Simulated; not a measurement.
**Molecular dynamics, with input and output: C₂H₁₁NSSi (part 1 of 3)**

C₂H₁₁NSSi, computed with RKS LDA/6-31G.

It belongs to a series of runs on one base structure; here: dynamics from the highest image of the converged band. Figures and captions count atoms from 1; the log counts them from 0 in places.

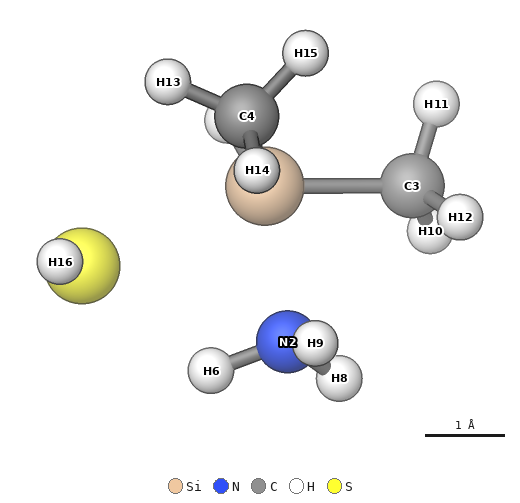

**Figure 1.** The starting structure (ball-and-stick view, seen at a tilt; atoms are numbered from 1 in the order of the input).

Input file:
```yaml
crystal:
  periodic: [false, false, false]
  atoms:
    - { symbol: Si, position_ang: [-0.499599, 0.294801, -0.327709] }
    - { symbol: "N", position_ang: [0.565629, 0.409402, 1.478521] }
    - { symbol: C, position_ang: [-1.496076, -1.1191, 0.515499] }
    - { symbol: C, position_ang: [0.762366, -0.522379, -1.487063] }
    - { symbol: H, position_ang: [-1.653341, 0.954862, -1.091432] }
    - { symbol: H, position_ang: [0.925104, 1.395707, 1.417219] }
    - { symbol: S, position_ang: [0.492429, 2.649325, -0.364988] }
    - { symbol: H, position_ang: [-0.076153, 0.280565, 2.27536] }
    - { symbol: H, position_ang: [1.305469, -0.308864, 1.491133] }
    - { symbol: H, position_ang: [-2.204026, -0.727438, 1.272735] }
    - { symbol: H, position_ang: [-2.103878, -1.622744, -0.260716] }
    - { symbol: H, position_ang: [-0.845466, -1.874214, 0.999326] }
    - { symbol: H, position_ang: [1.022294, 0.163056, -2.311242] }
    - { symbol: H, position_ang: [1.691385, -0.789318, -0.947958] }
    - { symbol: H, position_ang: [0.331951, -1.449759, -1.909089] }
    - { symbol: H, position_ang: [1.781909, 2.265997, -0.749592] }
basis:
  gaussian: { orbitals: "6-31G" }
hamiltonian:
  xc: lda
md:
  timestep: 0.5
  n_steps: 200
  ensemble: nve
  temperature: 300.0
  initial_velocities: maxwell_boltzmann
  seed: 9031
```

Machine: 2 threads of Arm Neoverse V2, 24 GiB of memory available, shared host.

Launch command:
```bash
dft run input.yaml --threads 2 --pin off --max-ram 3072MiB --backend cpu --events-out ev --progress --plain --runs-dir out
```

Log:
```
Engine: dft, aarch64-unknown-linux-gnu
Functional definition: SPW92
  exchange = slater_x
  correlation = pw_c
1091 factors; integrals over basis functions are off by at most 1.6e-4 eV
mean field evaluation 1: about -22333.7682 eV, gradient 8.4e1 eV
mean field evaluation 2: about -22310.1653 eV, gradient 1.2e2 eV
mean field evaluation 4: about -22349.8587 eV, gradient 1.0e1 eV
mean field evaluation 8: about -22350.1521 eV, gradient 1.7e-1 eV
mean field evaluation 16: about -22350.1522 eV, gradient 3.7e-5 eV
mean field -22350.15222338 eV, -821.3529447318 hartree, gradient 3.7e-5 eV, S^2 0.000000; 0 other end points of the search recorded, 0 dependent functions left out
the calculation of the forces begins
reference -22350.15225401 eV, -821.3529458576 hartree; 30, 30 occupied and 45, 45 virtual orbitals, 1091 factors
md step     0: t =     0.00 fs  T =   300.0 K  F+E_penalty+E_count = -22350.15222338 eV  E_kin = 0.542892 eV  conserved = -22349.60933138 eV  (25 SCF iters)
these checks for a lower state are left out or cut short: starts, cluster_reference, orbital_swaps, neighbouring_geometries, increment
1091 factors; integrals over basis functions are off by at most 1.6e-4 eV
mean field -22350.13785729 eV, -821.3524167879 hartree, gradient 5.0e-6 eV, S^2 0.000000; 0 other end points of the search recorded, 0 dependent functions left out
the calculation of the forces begins
reference -22350.13788790 eV, -821.3524179126 hartree; 30, 30 occupied and 45, 45 virtual orbitals, 1091 factors
md step     1: t =     0.50 fs  T =   292.2 K  F+E_penalty+E_count = -22350.13785729 eV  E_kin = 0.528859 eV  conserved = -22349.60899805 eV  (27 SCF iters)
[... from here on the SCF iterations and repeated set-up lines of each step are left out, up to the last step ...]
md step     2: t =     1.00 fs  T =   272.1 K  F+E_penalty+E_count = -22350.10072177 eV  E_kin = 0.492446 eV  conserved = -22349.60827564 eV  (27 SCF iters)
md step     3: t =     1.50 fs  T =   245.6 K  F+E_penalty+E_count = -22350.05193379 eV  E_kin = 0.444524 eV  conserved = -22349.60741017 eV  (27 SCF iters)
md step     4: t =     2.00 fs  T =   220.1 K  F+E_penalty+E_count = -22350.00494042 eV  E_kin = 0.398267 eV  conserved = -22349.60667333 eV  (27 SCF iters)
md step     5: t =     2.50 fs  T =   201.7 K  F+E_penalty+E_count = -22349.97122966 eV  E_kin = 0.364944 eV  conserved = -22349.60628604 eV  (27 SCF iters)
md step     6: t =     3.00 fs  T =   193.7 K  F+E_penalty+E_count = -22349.95686265 eV  E_kin = 0.350517 eV  conserved = -22349.60634607 eV  (27 SCF iters)
md step     7: t =     3.50 fs  T =   195.7 K  F+E_penalty+E_count = -22349.96092766 eV  E_kin = 0.354127 eV  conserved = -22349.60680019 eV  (27 SCF iters)
md step     8: t =     4.00 fs  T =   203.8 K  F+E_penalty+E_count = -22349.97635676 eV  E_kin = 0.368883 eV  conserved = -22349.60747367 eV  (26 SCF iters)
md step     9: t =     4.50 fs  T =   212.5 K  F+E_penalty+E_count = -22349.99266254 eV  E_kin = 0.384526 eV  conserved = -22349.60813639 eV  (26 SCF iters)
md step    10: t =     5.00 fs  T =   216.1 K  F+E_penalty+E_count = -22349.99958448 eV  E_kin = 0.391018 eV  conserved = -22349.60856624 eV  (26 SCF iters)
md step    11: t =     5.50 fs  T =   211.1 K  F+E_penalty+E_count = -22349.99061012 eV  E_kin = 0.382008 eV  conserved = -22349.60860187 eV  (26 SCF iters)
md step    12: t =     6.00 fs  T =   197.4 K  F+E_penalty+E_count = -22349.96548127 eV  E_kin = 0.357283 eV  conserved = -22349.60819811 eV  (26 SCF iters)
md step    13: t =     6.50 fs  T =   178.6 K  F+E_penalty+E_count = -22349.93077390 eV  E_kin = 0.323288 eV  conserved = -22349.60748611 eV  (26 SCF iters)
md step    14: t =     7.00 fs  T =   160.8 K  F+E_penalty+E_count = -22349.89772394 eV  E_kin = 0.290955 eV  conserved = -22349.60676879 eV  (26 SCF iters)
md step    15: t =     7.50 fs  T =   149.8 K  F+E_penalty+E_count = -22349.87751524 eV  E_kin = 0.271131 eV  conserved = -22349.60638379 eV  (27 SCF iters)
md step    16: t =     8.00 fs  T =   149.0 K  F+E_penalty+E_count = -22349.87616872 eV  E_kin = 0.269678 eV  conserved = -22349.60649051 eV  (27 SCF iters)
md step    17: t =     8.50 fs  T =   157.6 K  F+E_penalty+E_count = -22349.89212773 eV  E_kin = 0.285153 eV  conserved = -22349.60697460 eV  (27 SCF iters)
md step    18: t =     9.00 fs  T =   171.5 K  F+E_penalty+E_count = -22349.91791991 eV  E_kin = 0.310360 eV  conserved = -22349.60755946 eV  (25 SCF iters)
md step    19: t =     9.50 fs  T =   185.9 K  F+E_penalty+E_count = -22349.94432460 eV  E_kin = 0.336329 eV  conserved = -22349.60799543 eV  (26 SCF iters)
md step    20: t =    10.00 fs  T =   196.8 K  F+E_penalty+E_count = -22349.96427019 eV  E_kin = 0.356104 eV  conserved = -22349.60816583 eV  (26 SCF iters)
md step    21: t =    10.50 fs  T =   202.6 K  F+E_penalty+E_count = -22349.97477291 eV  E_kin = 0.366686 eV  conserved = -22349.60808698 eV  (26 SCF iters)
md step    22: t =    11.00 fs  T =   203.9 K  F+E_penalty+E_count = -22349.97680172 eV  E_kin = 0.368946 eV  conserved = -22349.60785606 eV  (26 SCF iters)
md step    23: t =    11.50 fs  T =   202.4 K  F+E_penalty+E_count = -22349.97380879 eV  E_kin = 0.366216 eV  conserved = -22349.60759315 eV  (26 SCF iters)
md step    24: t =    12.00 fs  T =   200.3 K  F+E_penalty+E_count = -22349.96985082 eV  E_kin = 0.362457 eV  conserved = -22349.60739370 eV  (26 SCF iters)
md step    25: t =    12.50 fs  T =   199.3 K  F+E_penalty+E_count = -22349.96805150 eV  E_kin = 0.360742 eV  conserved = -22349.60730987 eV  (26 SCF iters)
md step    26: t =    13.00 fs  T =   200.2 K  F+E_penalty+E_count = -22349.96971983 eV  E_kin = 0.362360 eV  conserved = -22349.60735983 eV  (26 SCF iters)
md step    27: t =    13.50 fs  T =   202.5 K  F+E_penalty+E_count = -22349.97404813 eV  E_kin = 0.366514 eV  conserved = -22349.60753387 eV  (26 SCF iters)
md step    28: t =    14.00 fs  T =   204.8 K  F+E_penalty+E_count = -22349.97831448 eV  E_kin = 0.370532 eV  conserved = -22349.60778239 eV  (26 SCF iters)
md step    29: t =    14.50 fs  T =   204.9 K  F+E_penalty+E_count = -22349.97873602 eV  E_kin = 0.370732 eV  conserved = -22349.60800359 eV  (26 SCF iters)
md step    30: t =    15.00 fs  T =   201.2 K  F+E_penalty+E_count = -22349.97207938 eV  E_kin = 0.364010 eV  conserved = -22349.60806930 eV  (26 SCF iters)
md step    31: t =    15.50 fs  T =   193.2 K  F+E_penalty+E_count = -22349.95759007 eV  E_kin = 0.349693 eV  conserved = -22349.60789674 eV  (26 SCF iters)
md step    32: t =    16.00 fs  T =   182.7 K  F+E_penalty+E_count = -22349.93814478 eV  E_kin = 0.330613 eV  conserved = -22349.60753174 eV  (26 SCF iters)
md step    33: t =    16.50 fs  T =   172.6 K  F+E_penalty+E_count = -22349.91945487 eV  E_kin = 0.312294 eV  conserved = -22349.60716047 eV  (26 SCF iters)
md step    34: t =    17.00 fs  T =   165.9 K  F+E_penalty+E_count = -22349.90722702 eV  E_kin = 0.300226 eV  conserved = -22349.60700098 eV  (26 SCF iters)
md step    35: t =    17.50 fs  T =   164.0 K  F+E_penalty+E_count = -22349.90393802 eV  E_kin = 0.296804 eV  conserved = -22349.60713412 eV  (26 SCF iters)
md step    36: t =    18.00 fs  T =   165.9 K  F+E_penalty+E_count = -22349.90766064 eV  E_kin = 0.300227 eV  conserved = -22349.60743372 eV  (26 SCF iters)
md step    37: t =    18.50 fs  T =   169.2 K  F+E_penalty+E_count = -22349.91389786 eV  E_kin = 0.306219 eV  conserved = -22349.60767889 eV  (26 SCF iters)
md step    38: t =    19.00 fs  T =   171.9 K  F+E_penalty+E_count = -22349.91884246 eV  E_kin = 0.311113 eV  conserved = -22349.60772928 eV  (26 SCF iters)
md step    39: t =    19.50 fs  T =   173.5 K  F+E_penalty+E_count = -22349.92153084 eV  E_kin = 0.313929 eV  conserved = -22349.60760226 eV  (27 SCF iters)
md step    40: t =    20.00 fs  T =   174.8 K  F+E_penalty+E_count = -22349.92367689 eV  E_kin = 0.316252 eV  conserved = -22349.60742466 eV  (26 SCF iters)
md step    41: t =    20.50 fs  T =   177.1 K  F+E_penalty+E_count = -22349.92782194 eV  E_kin = 0.320489 eV  conserved = -22349.60733291 eV  (27 SCF iters)
md step    42: t =    21.00 fs  T =   181.2 K  F+E_penalty+E_count = -22349.93526817 eV  E_kin = 0.327873 eV  conserved = -22349.60739555 eV  (27 SCF iters)
md step    43: t =    21.50 fs  T =   186.5 K  F+E_penalty+E_count = -22349.94500702 eV  E_kin = 0.337424 eV  conserved = -22349.60758320 eV  (27 SCF iters)
md step    44: t =    22.00 fs  T =   191.4 K  F+E_penalty+E_count = -22349.95413494 eV  E_kin = 0.346345 eV  conserved = -22349.60779030 eV  (27 SCF iters)
md step    45: t =    22.50 fs  T =   194.3 K  F+E_penalty+E_count = -22349.95942607 eV  E_kin = 0.351525 eV  conserved = -22349.60790104 eV  (28 SCF iters)
md step    46: t =    23.00 fs  T =   194.1 K  F+E_penalty+E_count = -22349.95908931 eV  E_kin = 0.351232 eV  conserved = -22349.60785687 eV  (28 SCF iters)
md step    47: t =    23.50 fs  T =   191.2 K  F+E_penalty+E_count = -22349.95369919 eV  E_kin = 0.346018 eV  conserved = -22349.60768074 eV  (28 SCF iters)
md step    48: t =    24.00 fs  T =   187.0 K  F+E_penalty+E_count = -22349.94590778 eV  E_kin = 0.338458 eV  conserved = -22349.60744935 eV  (28 SCF iters)
md step    49: t =    24.50 fs  T =   183.5 K  F+E_penalty+E_count = -22349.93932451 eV  E_kin = 0.332084 eV  conserved = -22349.60724057 eV  (27 SCF iters)
md step    50: t =    25.00 fs  T =   182.5 K  F+E_penalty+E_count = -22349.93731007 eV  E_kin = 0.330207 eV  conserved = -22349.60710302 eV  (27 SCF iters)
md step    51: t =    25.50 fs  T =   185.2 K  F+E_penalty+E_count = -22349.94213715 eV  E_kin = 0.335069 eV  conserved = -22349.60706865 eV  (27 SCF iters)
md step    52: t =    26.00 fs  T =   191.9 K  F+E_penalty+E_count = -22349.95438447 eV  E_kin = 0.347204 eV  conserved = -22349.60718002 eV  (27 SCF iters)
md step    53: t =    26.50 fs  T =   201.6 K  F+E_penalty+E_count = -22349.97224610 eV  E_kin = 0.364768 eV  conserved = -22349.60747767 eV  (27 SCF iters)
md step    54: t =    27.00 fs  T =   211.7 K  F+E_penalty+E_count = -22349.99100087 eV  E_kin = 0.383066 eV  conserved = -22349.60793442 eV  (27 SCF iters)
md step    55: t =    27.50 fs  T =   218.4 K  F+E_penalty+E_count = -22350.00357027 eV  E_kin = 0.395166 eV  conserved = -22349.60840459 eV  (27 SCF iters)
md step    56: t =    28.00 fs  T =   217.8 K  F+E_penalty+E_count = -22350.00282513 eV  E_kin = 0.394160 eV  conserved = -22349.60866511 eV  (27 SCF iters)
md step    57: t =    28.50 fs  T =   208.0 K  F+E_penalty+E_count = -22349.98499466 eV  E_kin = 0.376461 eV  conserved = -22349.60853397 eV  (27 SCF iters)
md step    58: t =    29.00 fs  T =   190.3 K  F+E_penalty+E_count = -22349.95238449 eV  E_kin = 0.344395 eV  conserved = -22349.60798943 eV  (26 SCF iters)
md step    59: t =    29.50 fs  T =   169.3 K  F+E_penalty+E_count = -22349.91362356 eV  E_kin = 0.306411 eV  conserved = -22349.60721286 eV  (27 SCF iters)
md step    60: t =    30.00 fs  T =   151.6 K  F+E_penalty+E_count = -22349.88081654 eV  E_kin = 0.274292 eV  conserved = -22349.60652428 eV  (27 SCF iters)
md step    61: t =    30.50 fs  T =   142.8 K  F+E_penalty+E_count = -22349.86462743 eV  E_kin = 0.258400 eV  conserved = -22349.60622755 eV  (27 SCF iters)
md step    62: t =    31.00 fs  T =   145.4 K  F+E_penalty+E_count = -22349.86965518 eV  E_kin = 0.263210 eV  conserved = -22349.60644546 eV  (28 SCF iters)
md step    63: t =    31.50 fs  T =   157.8 K  F+E_penalty+E_count = -22349.89255158 eV  E_kin = 0.285492 eV  conserved = -22349.60705994 eV  (26 SCF iters)
md step    64: t =    32.00 fs  T =   174.6 K  F+E_penalty+E_count = -22349.92378340 eV  E_kin = 0.315987 eV  conserved = -22349.60779640 eV  (26 SCF iters)
md step    65: t =    32.50 fs  T =   189.8 K  F+E_penalty+E_count = -22349.95181690 eV  E_kin = 0.343440 eV  conserved = -22349.60837682 eV  (27 SCF iters)
md step    66: t =    33.00 fs  T =   198.3 K  F+E_penalty+E_count = -22349.96747348 eV  E_kin = 0.358851 eV  conserved = -22349.60862291 eV  (27 SCF iters)
md step    67: t =    33.50 fs  T =   198.0 K  F+E_penalty+E_count = -22349.96681130 eV  E_kin = 0.358330 eV  conserved = -22349.60848104 eV  (27 SCF iters)
md step    68: t =    34.00 fs  T =   190.1 K  F+E_penalty+E_count = -22349.95204763 eV  E_kin = 0.344042 eV  conserved = -22349.60800524 eV  (27 SCF iters)
md step    69: t =    34.50 fs  T =   178.7 K  F+E_penalty+E_count = -22349.93069491 eV  E_kin = 0.323350 eV  conserved = -22349.60734474 eV  (27 SCF iters)
md step    70: t =    35.00 fs  T =   169.3 K  F+E_penalty+E_count = -22349.91313600 eV  E_kin = 0.306408 eV  conserved = -22349.60672774 eV  (28 SCF iters)
md step    71: t =    35.50 fs  T =   167.2 K  F+E_penalty+E_count = -22349.90898710 eV  E_kin = 0.302582 eV  conserved = -22349.60640496 eV  (27 SCF iters)
md step    72: t =    36.00 fs  T =   175.0 K  F+E_penalty+E_count = -22349.92320187 eV  E_kin = 0.316659 eV  conserved = -22349.60654279 eV  (27 SCF iters)
md step    73: t =    36.50 fs  T =   191.4 K  F+E_penalty+E_count = -22349.95356482 eV  E_kin = 0.346445 eV  conserved = -22349.60711997 eV  (27 SCF iters)
md step    74: t =    37.00 fs  T =   211.7 K  F+E_penalty+E_count = -22349.99108160 eV  E_kin = 0.383167 eV  conserved = -22349.60791421 eV  (27 SCF iters)
md step    75: t =    37.50 fs  T =   229.2 K  F+E_penalty+E_count = -22350.02343661 eV  E_kin = 0.414838 eV  conserved = -22349.60859896 eV  (27 SCF iters)
md step    76: t =    38.00 fs  T =   238.3 K  F+E_penalty+E_count = -22350.04006091 eV  E_kin = 0.431176 eV  conserved = -22349.60888486 eV  (27 SCF iters)
md step    77: t =    38.50 fs  T =   236.5 K  F+E_penalty+E_count = -22350.03662039 eV  E_kin = 0.427982 eV  conserved = -22349.60863886 eV  (27 SCF iters)
md step    78: t =    39.00 fs  T =   226.1 K  F+E_penalty+E_count = -22350.01703535 eV  E_kin = 0.409082 eV  conserved = -22349.60795366 eV  (26 SCF iters)
md step    79: t =    39.50 fs  T =   212.7 K  F+E_penalty+E_count = -22349.99196662 eV  E_kin = 0.384827 eV  conserved = -22349.60713955 eV  (27 SCF iters)
md step    80: t =    40.00 fs  T =   203.0 K  F+E_penalty+E_count = -22349.97398854 eV  E_kin = 0.367392 eV  conserved = -22349.60659626 eV  (27 SCF iters)
md step    81: t =    40.50 fs  T =   201.6 K  F+E_penalty+E_count = -22349.97148842 eV  E_kin = 0.364897 eV  conserved = -22349.60659155 eV  (28 SCF iters)
md step    82: t =    41.00 fs  T =   208.6 K  F+E_penalty+E_count = -22349.98461269 eV  E_kin = 0.377515 eV  conserved = -22349.60709743 eV  (28 SCF iters)
md step    83: t =    41.50 fs  T =   219.8 K  F+E_penalty+E_count = -22350.00563984 eV  E_kin = 0.397810 eV  conserved = -22349.60782964 eV  (27 SCF iters)
md step    84: t =    42.00 fs  T =   229.2 K  F+E_penalty+E_count = -22350.02322465 eV  E_kin = 0.414780 eV  conserved = -22349.60844485 eV  (27 SCF iters)
md step    85: t =    42.50 fs  T =   231.5 K  F+E_penalty+E_count = -22350.02766293 eV  E_kin = 0.418947 eV  conserved = -22349.60871643 eV  (26 SCF iters)
md step    86: t =    43.00 fs  T =   224.3 K  F+E_penalty+E_count = -22350.01452128 eV  E_kin = 0.405936 eV  conserved = -22349.60858497 eV  (26 SCF iters)
md step    87: t =    43.50 fs  T =   208.7 K  F+E_penalty+E_count = -22349.98571309 eV  E_kin = 0.377590 eV  conserved = -22349.60812323 eV  (27 SCF iters)
md step    88: t =    44.00 fs  T =   188.4 K  F+E_penalty+E_count = -22349.94843040 eV  E_kin = 0.340943 eV  conserved = -22349.60748707 eV  (27 SCF iters)
md step    89: t =    44.50 fs  T =   169.0 K  F+E_penalty+E_count = -22349.91266858 eV  E_kin = 0.305791 eV  conserved = -22349.60687762 eV  (27 SCF iters)
md step    90: t =    45.00 fs  T =   155.6 K  F+E_penalty+E_count = -22349.88802592 eV  E_kin = 0.281537 eV  conserved = -22349.60648904 eV  (27 SCF iters)
md step    91: t =    45.50 fs  T =   151.5 K  F+E_penalty+E_count = -22349.88062955 eV  E_kin = 0.274184 eV  conserved = -22349.60644588 eV  (27 SCF iters)
md step    92: t =    46.00 fs  T =   157.2 K  F+E_penalty+E_count = -22349.89118827 eV  E_kin = 0.284433 eV  conserved = -22349.60675517 eV  (27 SCF iters)
md step    93: t =    46.50 fs  T =   170.0 K  F+E_penalty+E_count = -22349.91488601 eV  E_kin = 0.307580 eV  conserved = -22349.60730591 eV  (27 SCF iters)
md step    94: t =    47.00 fs  T =   185.2 K  F+E_penalty+E_count = -22349.94311690 eV  E_kin = 0.335204 eV  conserved = -22349.60791319 eV  (27 SCF iters)
md step    95: t =    47.50 fs  T =   197.9 K  F+E_penalty+E_count = -22349.96642870 eV  E_kin = 0.358060 eV  conserved = -22349.60836822 eV  (27 SCF iters)
md step    96: t =    48.00 fs  T =   204.1 K  F+E_penalty+E_count = -22349.97781314 eV  E_kin = 0.369314 eV  conserved = -22349.60849948 eV  (27 SCF iters)
md step    97: t =    48.50 fs  T =   202.9 K  F+E_penalty+E_count = -22349.97535118 eV  E_kin = 0.367109 eV  conserved = -22349.60824245 eV  (27 SCF iters)
md step    98: t =    49.00 fs  T =   196.4 K  F+E_penalty+E_count = -22349.96312336 eV  E_kin = 0.355425 eV  conserved = -22349.60769832 eV  (26 SCF iters)
md step    99: t =    49.50 fs  T =   189.2 K  F+E_penalty+E_count = -22349.94955495 eV  E_kin = 0.342431 eV  conserved = -22349.60712357 eV  (27 SCF iters)
md step   100: t =    50.00 fs  T =   186.0 K  F+E_penalty+E_count = -22349.94346242 eV  E_kin = 0.336653 eV  conserved = -22349.60680896 eV  (28 SCF iters)
md step   101: t =    50.50 fs  T =   189.4 K  F+E_penalty+E_count = -22349.94965425 eV  E_kin = 0.342747 eV  conserved = -22349.60690733 eV  (27 SCF iters)
md step   102: t =    51.00 fs  T =   198.5 K  F+E_penalty+E_count = -22349.96663904 eV  E_kin = 0.359301 eV  conserved = -22349.60733798 eV  (27 SCF iters)
md step   103: t =    51.50 fs  T =   210.0 K  F+E_penalty+E_count = -22349.98782443 eV  E_kin = 0.379975 eV  conserved = -22349.60784962 eV  (27 SCF iters)
md step   104: t =    52.00 fs  T =   219.4 K  F+E_penalty+E_count = -22350.00530413 eV  E_kin = 0.397124 eV  conserved = -22349.60818042 eV  (27 SCF iters)
```

The LDA/6-31G dynamics run behind this (16 atoms in its input) took 5.5 min of wall time on 2 threads of Arm Neoverse V2. The machine was shared, and the program was a development build.
